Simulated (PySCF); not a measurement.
**C₆H₁₀O₂: a tour of settings**

Which settings matter for C₆H₁₀O₂ (`CO[C@@H]1CC[C@@H]2O[C@@H]21`)?

The runs use PySCF 2.14.0, with density-fitted response routines of our own; the level of theory stands in each step. All values are computed, except where a source is named. Atoms are numbered from 0 throughout.

## (1) The starting structure

18 atoms, charge 0, multiplicity 1; geometry from: GFN2-xTB.

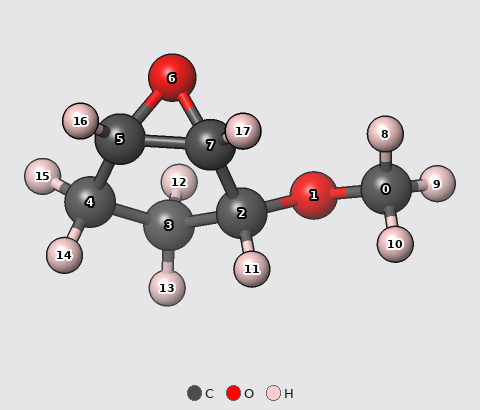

The starting geometry (carbon dark grey, oxygen red, hydrogen pink), atoms numbered; sticks join atoms by distance.

## (2) Shielding tensors: BP86/6-31++G**

What the job is given:

```
{"job": {"kind": "nmr", "xc": "BP86", "basis": "6-31++G**", "pop": true}, "charge": 0, "multiplicity": 1}
C      2.593254     0.397127     0.555849
O      1.564682     0.638916    -0.370263
C      0.458722    -0.219327    -0.252943
C     -0.530567     0.087217    -1.390707
C     -1.919041    -0.310434    -0.874631
C     -1.806619    -0.124188     0.624459
O     -1.215612     1.076496     1.025827
C     -0.394624    -0.055976     1.003781
H      2.290687     0.649874     1.577792
H      3.423827     1.035136     0.259954
H      2.912766    -0.652966     0.528306
H      0.799228    -1.271386    -0.283573
H     -0.484342     1.161615    -1.563659
H     -0.259737    -0.426110    -2.309714
H     -2.137318    -1.358643    -1.085851
H     -2.706056     0.307035    -1.305480
H     -2.570581    -0.525973     1.279844
H     -0.027430    -0.402096     1.962688
```

Method: GIAO BP86/6-31++G** NMR shielding, non-relativistic, gas phase.

Launch:

```console
$ OMP_NUM_THREADS=1 python probes_run.py task.json out
```

One launch serves the whole session: the jobs run in the order shown.

What it wrote:

```text
coarse grid: 14888 points
cycle   1  E = -384.9977904059  dE =  1.108e+00  |g| = 8.273e-01  |ddm| = 5.830e+00
cycle   2  E = -384.4147298397  dE =  5.831e-01  |g| = 1.868e+00  |ddm| = 1.938e+01
cycle   3  E = -385.1378110628  dE = -7.231e-01  |g| = 2.326e-01  |ddm| = 1.603e+01
cycle   4  E = -385.1480661358  dE = -1.026e-02  |g| = 9.864e-02  |ddm| = 2.110e+00
cycle   5  E = -385.1501249625  dE = -2.059e-03  |g| = 2.938e-02  |ddm| = 6.413e-01
cycle   6  E = -385.1502572830  dE = -1.323e-04  |g| = 1.452e-02  |ddm| = 7.493e-02
cycle   7  E = -385.1502978707  dE = -4.059e-05  |g| = 2.137e-03  |ddm| = 4.980e-02
cycle   8  E = -385.1502987418  dE = -8.711e-07  |g| = 6.965e-04  |ddm| = 1.457e-02
final grid: 143384 points
cycle   9  E = -385.0591247501  dE = -6.223e-05  |g| = 1.214e-02  |ddm| = 3.039e-01
cycle  10  E = -385.0590324967  dE =  9.225e-05  |g| = 2.488e-02  |ddm| = 1.144e-01
cycle  11  E = -385.0591526076  dE = -1.201e-04  |g| = 2.951e-03  |ddm| = 7.758e-02
cycle  12  E = -385.0591547405  dE = -2.133e-06  |g| = 3.669e-04  |ddm| = 1.561e-02
cycle  13  E = -385.0591547071  dE =  3.335e-08  |g| = 2.061e-04  |ddm| = 1.336e-03
cycle  14  E = -385.0591547678  dE = -6.064e-08  |g| = 3.686e-05  |ddm| = 7.330e-04
cycle  15  E = -385.0591547680  dE = -2.480e-10  |g| = 1.206e-05  |ddm| = 1.744e-04
converged SCF energy = -385.0591547680

GIAO shielding tensors (ppm)
atom      isotropic    diamagn.    paramagn.     s11        s22        s33       span
  0 C      135.885     242.140    -106.255    103.727    112.970    190.957     87.230
  1 O      295.277     382.256     -86.980    262.591    298.329    324.911     62.320
  2 C      107.090     253.129    -146.039     83.512     92.739    145.019     61.507
  3 C      165.250     241.143     -75.893    139.282    168.129    188.338     49.056
  4 C      165.244     247.080     -81.837    147.803    165.904    182.024     34.220
  5 C      140.324     248.104    -107.781     96.127    136.414    188.429     92.302
  6 O      309.731     377.689     -67.958    180.258    369.745    379.191    198.933
  7 C      142.902     252.343    -109.441     95.751    145.795    187.160     91.409
  8 H       27.774      27.984      -0.211     23.814     25.912     33.595      9.781
  9 H       27.767      28.116      -0.349     23.859     25.302     34.140     10.281
 10 H       28.426      27.535       0.890     24.866     26.087     34.324      9.457
 11 H       27.801      32.498      -4.697     24.862     27.914     30.626      5.764
 12 H       29.964      28.299       1.665     26.519     28.325     35.047      8.528
 13 H       30.060      29.064       0.995     25.555     28.690     35.935     10.379
 14 H       30.266      30.138       0.128     25.960     27.833     37.005     11.045
 15 H       29.742      29.384       0.358     25.730     27.332     36.165     10.436
 16 H       28.519      28.734      -0.216     22.235     26.100     37.221     14.986
 17 H       28.336      29.719      -1.383     22.217     26.835     35.955     13.738
```

Run time: 61 s. Hardware: 1 thread of AMD EPYC 7R43, shared host; peak memory 0.72 GiB.

Shifts follow as δ = σ(reference) − σ, with reference shieldings (ppm) from runs at the same level and on the same kind of geometry: 1H TMS 31.82, 13C TMS 194.6, 17O H2O 336.5. The references are single molecules in the gas phase, so shifts against H2O, NH3, PH3, H3PO4 or CFCl3 are not on the usual liquid scales and can be off by tens of ppm. Atoms listed in one row are averaged.

| atoms | environment | σ (ppm) | δ (ppm) |
| --- | --- | --- | --- |
| C2 | sp3 CH bonded to O | 107.1 | 87.5 |
| C0 | methyl carbon bonded to O | 135.9 | 58.7 |
| C5 | epoxide ring carbon | 140.3 | 54.2 |
| C7 | epoxide ring carbon | 142.9 | 51.7 |
| C4 | sp3 CH2 in a ring | 165.2 | 29.3 |
| C3 | sp3 CH2 in a ring | 165.2 | 29.3 |
| H11 | hydrogen on an sp3 CH bonded to O | 27.80 | 4.02 |
| H8, H9, H10 | hydrogen on a methyl carbon bonded to O | 27.99 | 3.83 |
| H17 | hydrogen on an epoxide ring carbon | 28.34 | 3.49 |
| H16 | hydrogen on an epoxide ring carbon | 28.52 | 3.30 |
| H15 | hydrogen on an sp3 CH2 in a ring | 29.74 | 2.08 |
| H12 | hydrogen on an sp3 CH2 in a ring | 29.96 | 1.86 |
| H13 | hydrogen on an sp3 CH2 in a ring | 30.06 | 1.76 |
| H14 | hydrogen on an sp3 CH2 in a ring | 30.27 | 1.56 |
| O1 | ether oxygen | 295.3 | 41.2 |
| O6 | ether oxygen | 309.7 | 26.8 |

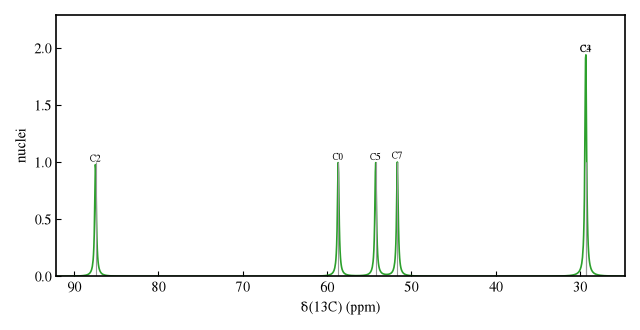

13C lines at the computed shifts, without couplings. Lines are broadened to a width of 0.23 ppm (Lorentzian).

Charges from the same density, by scheme (e):

| atoms | IAO | Hirshfeld | ESP fit |
| --- | --- | --- | --- |
| C0 | -0.22 | -0.04 | -0.19 |
| O1 | -0.37 | -0.14 | -0.34 |
| C2 | 0.07 | 0.04 | 0.33 |
| C3 | -0.28 | -0.08 | -0.26 |
| C4 | -0.29 | -0.07 | -0.05 |
| C5 | 0.06 | 0.02 | -0.05 |
| O6 | -0.39 | -0.15 | -0.22 |
| C7 | 0.02 | 0.00 | -0.09 |

ESP fit charges:

C0 -0.19; O1 -0.34; C2 0.33; C3 -0.26; C4 -0.05; C5 -0.05; O6 -0.22; C7 -0.09; H8 0.11; H9 0.13; H10 0.07; H11 0.02; H12 0.11; H13 0.09; H14 0.04; H15 0.09; H16 0.11; H17 0.10

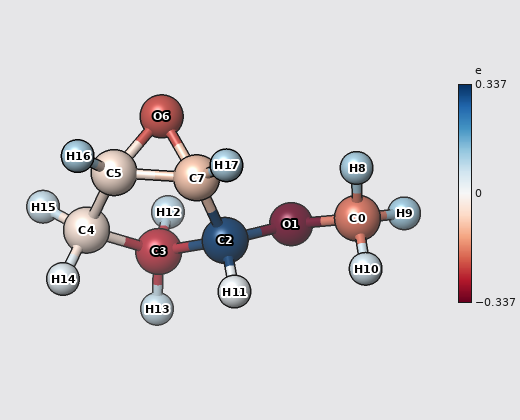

ESP fit charges, as colours on the atoms.

Mulliken charges and Mayer bond orders break down with diffuse functions, so they are left out here.

With diffuse functions Mulliken charges and Mayer bond orders lose their meaning; the other schemes are steadier.

Ring of atoms C2, C3, C4, C5, C7: NICS(0) -7.9, NICS(1) -4.8, NICS(1)zz -1.4 ppm (means of both faces; NICS(1) differs between them: -6.1 and -3.4).

Ring of atoms C5, O6, C7: NICS(0) -47.8, NICS(1) -6.9, NICS(1)zz -24.6 ppm (means of both faces).

In rings of three or four atoms NICS is ruled by the nearby σ bonds, so it says little on aromaticity.

## (3) Spin-spin couplings: BP86/6-311G**

Same as in step 2 but for these lines:

```diff
@@ -1,2 +1,2 @@
-{"job": {"kind": "nmr", "xc": "BP86", "basis": "6-31++G**", "pop": true}, "charge": 0, "multiplicity": 1}
+{"job": {"kind": "j", "xc": "BP86", "basis": "6-311G**", "scf": {"damp": 0.1}}, "charge": 0, "multiplicity": 1}
 C      2.593254     0.397127     0.555849
```

With the program's defaults for keys left out, this is: BP86/6-311G** indirect spin-spin coupling, non-relativistic, gas phase.

What it wrote:

```text
damping 0.10 in the first 6 cycles
final grid: 143384 points
cycle   1  E = -384.9739006416  dE =  1.124e+00  |g| = 9.203e-01  |ddm| = 3.447e+00
cycle   2  E = -384.6215133085  dE =  3.524e-01  |g| = 1.641e+00  |ddm| = 2.839e+00
cycle   3  E = -383.7019401079  dE =  9.196e-01  |g| = 2.897e+00  |ddm| = 3.643e+00
cycle   4  E = -373.5530669375  dE =  1.015e+01  |g| = 5.823e+00  |ddm| = 1.995e+01
cycle   5  E = -344.7647804819  dE =  2.879e+01  |g| = 1.265e+01  |ddm| = 2.612e+01
cycle   6  E = -239.8635226405  dE =  1.049e+02  |g| = 1.728e+01  |ddm| = 8.323e+01
cycle   7  E = -84.1881052817  dE =  1.557e+02  |g| = 2.860e+01  |ddm| = 9.012e+01
cycle   8  E = -331.6481021227  dE = -2.475e+02  |g| = 1.236e+01  |ddm| = 3.621e+01
cycle   9  E = -360.4844362212  dE = -2.884e+01  |g| = 7.742e+00  |ddm| = 3.759e+01
cycle  10  E = -360.5375555766  dE = -5.312e-02  |g| = 8.034e+00  |ddm| = 2.750e+01
cycle  11  E = -376.1929330098  dE = -1.566e+01  |g| = 5.427e+00  |ddm| = 8.336e+00
cycle  12  E = -384.5612893587  dE = -8.368e+00  |g| = 1.614e+00  |ddm| = 6.438e+00
cycle  13  E = -384.8053412666  dE = -2.441e-01  |g| = 1.338e+00  |ddm| = 2.453e+00
cycle  14  E = -385.0983641532  dE = -2.930e-01  |g| = 4.909e-01  |ddm| = 1.411e+00
cycle  15  E = -385.1288491685  dE = -3.049e-02  |g| = 2.359e-01  |ddm| = 4.832e-01
cycle  16  E = -385.1391169120  dE = -1.027e-02  |g| = 1.177e-01  |ddm| = 2.572e-01
cycle  17  E = -385.1416512843  dE = -2.534e-03  |g| = 3.667e-02  |ddm| = 1.259e-01
cycle  18  E = -385.1419175672  dE = -2.663e-04  |g| = 1.602e-02  |ddm| = 4.118e-02
cycle  19  E = -385.1419754994  dE = -5.793e-05  |g| = 3.337e-03  |ddm| = 1.518e-02
cycle  20  E = -385.1419777174  dE = -2.218e-06  |g| = 1.002e-03  |ddm| = 3.899e-03
cycle  21  E = -385.1419780180  dE = -3.007e-07  |g| = 2.604e-04  |ddm| = 1.248e-03
cycle  22  E = -385.1419780334  dE = -1.540e-08  |g| = 8.274e-05  |ddm| = 3.227e-04
cycle  23  E = -385.1419780348  dE = -1.389e-09  |g| = 3.836e-05  |ddm| = 9.986e-05
cycle  24  E = -385.1419780351  dE = -2.444e-10  |g| = 1.131e-05  |ddm| = 4.094e-05
converged SCF energy = -385.1419780351

Indirect spin-spin couplings (Hz)
  i      j    bonds     total        FC       PSO       DSO        SD
  0 C    1 O    1     28.789    29.308    -0.401    -0.119         -
  0 C    2 C    2     -1.976    -1.622    -0.346    -0.008         -
  0 C    3 C    3      4.271     4.319     0.033    -0.082         -
  0 C    4 C    4      0.350     0.380     0.040    -0.070         -
  0 C    7 C    3      0.811     0.830    -0.057     0.038         -
  0 C    8 H    1    118.245   117.064     0.330     0.851         -
  0 C    9 H    1    122.391   121.276     0.329     0.786         -
  0 C   10 H    1    113.830   112.625     0.364     0.841         -
  0 C   11 H    3      2.959     2.962    -0.064     0.061         -
  0 C   12 H    4     -0.255    -0.194     0.236    -0.297         -
  0 C   13 H    4     -0.401    -0.335     0.223    -0.289         -
  0 C   15 H    5      0.543     0.597     0.243    -0.298         -
  1 O    2 C    1     29.149    28.869     0.447    -0.167         -
  1 O    3 C    2    -12.040   -12.152     0.143    -0.031         -
  1 O    4 C    3     -2.621    -2.713     0.063     0.030         -
  1 O    5 C    3     -0.867    -0.957     0.054     0.036         -
  1 O    7 C    2     -0.046    -0.243     0.224    -0.027         -
  1 O    8 H    2     -2.262    -1.688    -0.686     0.112         -
  1 O    9 H    2    -12.342   -11.629    -0.766     0.053         -
  1 O   10 H    2     -2.054    -1.394    -0.781     0.121         -
  1 O   11 H    2     -2.901    -2.473    -0.475     0.046         -
  1 O   12 H    3     -5.014    -4.788    -0.024    -0.203         -
  1 O   13 H    3      0.350     0.392    -0.055     0.013         -
  1 O   14 H    4     -0.191    -0.263    -0.086     0.158         -
  1 O   17 H    3     -0.378    -0.369    -0.075     0.066         -
  2 C    3 C    1     31.155    31.600    -0.754     0.308         -
  2 C    4 C    2      1.061     1.205    -0.212     0.069         -
  2 C    5 C    2      5.156     5.256    -0.165     0.065         -
  2 C    6 O    2     -1.199    -1.074    -0.111    -0.013         -
  2 C    7 C    1     36.901    37.785    -1.245     0.362         -
  2 C    8 H    3      0.544     0.640    -0.118     0.022         -
  2 C    9 H    3     10.224    10.370     0.372    -0.518         -
  2 C   10 H    3      3.697     3.707    -0.147     0.137         -
  2 C   11 H    1    118.890   117.595    -0.123     1.419         -
  2 C   12 H    2     -5.825    -5.899    -0.106     0.179         -
  2 C   13 H    2     -1.452    -1.351    -0.173     0.072         -
  2 C   14 H    3     -0.119    -0.116    -0.020     0.017         -
  2 C   15 H    3      5.985     6.045     0.272    -0.332         -
  2 C   16 H    3      0.745     0.823     0.297    -0.374         -
  2 C   17 H    2      7.778     7.932    -0.137    -0.018         -
  3 C    4 C    1     25.639    25.627    -0.238     0.250         -
  3 C    5 C    2     -1.237    -1.137    -0.163     0.063         -
  3 C    6 O    3     -1.711    -1.625    -0.071    -0.015         -
  3 C    7 C    2      1.057     1.158    -0.172     0.070         -
  3 C    8 H    4     -0.343    -0.277     0.208    -0.274         -
  3 C   10 H    4     -0.349    -0.312     0.180    -0.217         -
  3 C   11 H    2     -1.467    -1.392    -0.101     0.026         -
  3 C   12 H    1    116.791   115.065     0.617     1.109         -
  3 C   13 H    1    116.320   114.472     0.837     1.010         -
  3 C   14 H    2     -3.204    -3.199     0.050    -0.055         -
  3 C   15 H    2     -0.408    -0.409     0.066    -0.065         -
  3 C   16 H    3      2.800     2.887     0.370    -0.457         -
  3 C   17 H    3      2.907     3.011     0.349    -0.453         -
  4 C    5 C    1     30.840    31.427    -0.878     0.292         -
  4 C    6 O    2     -1.346    -1.222    -0.128     0.003         -
  4 C    7 C    2      1.343     1.445    -0.134     0.032         -
  4 C   11 H    3     -0.078    -0.037    -0.012    -0.030         -
  4 C   12 H    2     -3.713    -3.719     0.017    -0.011         -
  4 C   13 H    2     -0.227    -0.217     0.082    -0.091         -
  4 C   14 H    1    111.734   109.803     0.950     0.981         -
  4 C   15 H    1    115.192   113.375     0.848     0.969         -
  4 C   16 H    2      8.477     8.624     0.049    -0.195         -
  4 C   17 H    3      0.440     0.547     0.348    -0.455         -
  5 C    6 O    1     29.941    29.559     0.516    -0.134         -
  5 C    7 C    1     20.836    21.322    -0.790     0.304         -
  5 C   11 H    3     -0.366    -0.325     0.044    -0.084         -
  5 C   12 H    3      0.116     0.129     0.059    -0.073         -
  5 C   13 H    3      7.104     7.173     0.303    -0.371         -
  5 C   14 H    2     -0.344    -0.324    -0.118     0.098         -
  5 C   15 H    2     -4.056    -4.045    -0.038     0.028         -
  5 C   16 H    1    156.446   155.289    -0.111     1.267         -
  5 C   17 H    2     -0.252    -0.227     0.230    -0.255         -
  6 O    7 C    1     29.530    29.524     0.146    -0.140         -
  6 O   11 H    3     -1.380    -1.532    -0.115     0.266         -
  6 O   12 H    4     -0.201    -0.130     0.074    -0.145         -
  6 O   14 H    3     -2.052    -2.213    -0.124     0.285         -
  6 O   15 H    3      0.019     0.140    -0.162     0.041         -
  6 O   16 H    2     -6.091    -5.559    -0.709     0.177         -
  6 O   17 H    2     -6.236    -5.585    -0.808     0.157         -
  7 C    9 H    4     -0.451    -0.391     0.184    -0.243         -
  7 C   10 H    4      0.651     0.650    -0.054     0.054         -
  7 C   11 H    2      5.552     5.611    -0.306     0.247         -
  7 C   12 H    3      0.659     0.665     0.034    -0.040         -
  7 C   13 H    3      6.807     6.870     0.300    -0.363         -
  7 C   14 H    3      0.183     0.241     0.086    -0.145         -
  7 C   15 H    3      5.276     5.409     0.300    -0.432         -
  7 C   16 H    2     -0.256    -0.217     0.221    -0.259         -
  7 C   17 H    1    154.471   153.236    -0.129     1.363         -
  8 H    9 H    2     -9.072    -8.790     2.136    -2.417         -
  8 H   10 H    2     -6.148    -5.915     1.990    -2.223         -
  8 H   11 H    4      0.433     0.562     0.459    -0.588         -
  8 H   12 H    5     -0.219    -0.041     0.659    -0.838         -
  8 H   14 H    6     -0.167    -0.012     0.752    -0.907         -
  8 H   15 H    6     -0.204    -0.031     0.822    -0.995         -
  8 H   17 H    5      0.520     0.192    -1.759     2.087         -
  9 H   10 H    2     -9.673    -9.371     2.150    -2.453         -
  9 H   11 H    4     -0.556    -0.246     1.298    -1.608         -
  9 H   12 H    5     -0.205    -0.058     0.578    -0.725         -
  9 H   13 H    5     -0.194    -0.020     0.750    -0.924         -
  9 H   14 H    6     -0.195    -0.018     0.866    -1.042         -
  9 H   16 H    6     -0.157     0.044     0.984    -1.185         -
 10 H   11 H    4      0.351     0.023    -1.692     2.020         -
 10 H   12 H    5     -0.275    -0.050     1.038    -1.263         -
 11 H   12 H    3      6.422     6.822     1.963    -2.363         -
 11 H   13 H    3      6.367     6.292    -0.404     0.479         -
 11 H   15 H    4     -0.638    -0.362     1.452    -1.728         -
 11 H   16 H    4     -0.235    -0.039     0.912    -1.108         -
 11 H   17 H    3      0.929     0.887    -0.106     0.149         -
 12 H   13 H    2    -10.340   -10.317     1.802    -1.824         -
 12 H   14 H    3      8.321     8.710     2.042    -2.431         -
 12 H   15 H    3      7.105     7.023    -0.404     0.486         -
 12 H   16 H    4     -0.369    -0.063     1.590    -1.896         -
 12 H   17 H    4     -0.440    -0.123     1.589    -1.906         -
 13 H   14 H    3      7.058     7.028    -0.202     0.232         -
 13 H   15 H    3      0.201     0.410     0.921    -1.131         -
 13 H   16 H    4      0.195     0.469     1.566    -1.840         -
 14 H   15 H    2    -10.545   -10.474     2.049    -2.120         -
 14 H   16 H    3      1.169     1.212     0.180    -0.223         -
 14 H   17 H    4     -0.231     0.006     1.022    -1.259         -
 15 H   16 H    3      0.325     0.486     0.747    -0.909         -
 15 H   17 H    4     -0.414    -0.070     1.780    -2.124         -
 16 H   17 H    3      1.910     2.042     0.328    -0.460         -
```

Wall time 84 s (1 thread of AMD EPYC 7R43, shared host); peak memory 0.73 GiB.

This basis has no tight s functions, so the Fermi-contact terms are rough.

Couplings of 1 Hz or more, nine at most for each number of bonds, with means over like pairs (isotopes 13C, 1H, 17O):

| pair | bonds | J (Hz) | Fermi contact (Hz) | dihedral (°) |
| --- | --- | --- | --- | --- |
| C5–H16 | 1 | 156.4 | 155.3 | – |
| C7–H17 | 1 | 154.5 | 153.2 | – |
| C2–H11 | 1 | 118.9 | 117.6 | – |
| C0–H8 | 1 | 118.2 | 117.0 | – |
| C3–H12 | 1 | 116.8 | 115.1 | – |
| C3–H13 | 1 | 116.3 | 114.5 | – |
| C4–H15 | 1 | 115.2 | 113.4 | – |
| C4–H14 | 1 | 111.7 | 109.8 | – |
| C2–C7 | 1 | 36.9 | 37.8 | – |
| O1–C3 | 2 | -12.0 | -12.2 | – |
| H14–H15 | 2 | -10.5 | -10.5 | – |
| H12–H13 | 2 | -10.3 | -10.3 | – |
| C4–H16 | 2 | 8.5 | 8.6 | – |
| H8–H9 | 2 | -8.3 | -8.0 | – |
| C2–H17 | 2 | 7.8 | 7.9 | – |
| O6–H17 | 2 | -6.2 | -5.6 | – |
| O6–H16 | 2 | -6.1 | -5.6 | – |
| C2–H12 | 2 | -5.8 | -5.9 | – |
| H12–H14 | 3 | 8.3 | 8.7 | 156 |
| H12–H15 | 3 | 7.1 | 7.0 | 34 |
| C5–H13 | 3 | 7.1 | 7.2 | 151 |
| H13–H14 | 3 | 7.1 | 7.0 | 34 |
| C7–H13 | 3 | 6.8 | 6.9 | -152 |
| H11–H12 | 3 | 6.4 | 6.8 | -156 |
| H11–H13 | 3 | 6.4 | 6.3 | -37 |
| C2–H15 | 3 | 6.0 | 6.0 | 149 |
| C7–H15 | 3 | 5.3 | 5.4 | -138 |

The spin-dipole term was not solved, so all couplings lack that part.

The response was solved for the nuclei of C, H alone, so couplings that need other nuclei can be missing.

Quadrupole couplings from the field gradients of the same density:

| atom | isotope | eQq/h (MHz) | η |
| --- | --- | --- | --- |
| O6 | 17O | 12.6 | 0.08 |
| O1 | 17O | 11.7 | 1.00 |

Joined with the shifts from before (BP86/6-31++G**, unscaled), the couplings predict the line list below for 400 MHz.

1H NMR δ 4.02 (m, 1H), 3.83 (s, 3H), 3.49 (d, J = 1.9 Hz, 1H), 3.30 (dd, J = 1.9, 1.2 Hz, 1H), 2.08 (m, 1H), 1.86 (m, 1H), 1.76 (m, 1H), 1.56 (m, 1H).

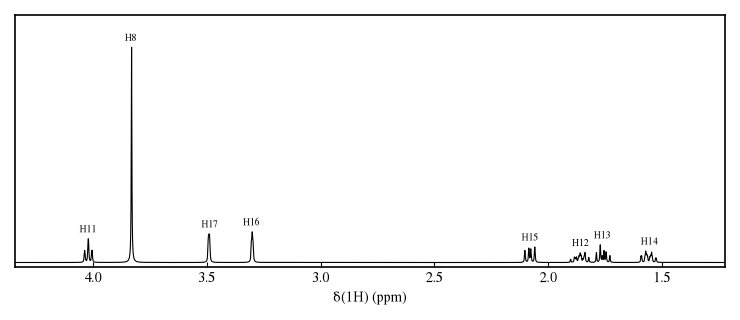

Simulated proton spectrum at 400 MHz, by exact diagonalisation of each spin system; lines 1.2 Hz wide, exchangeable protons uncoupled.

(Continued in part 2 of 3.)
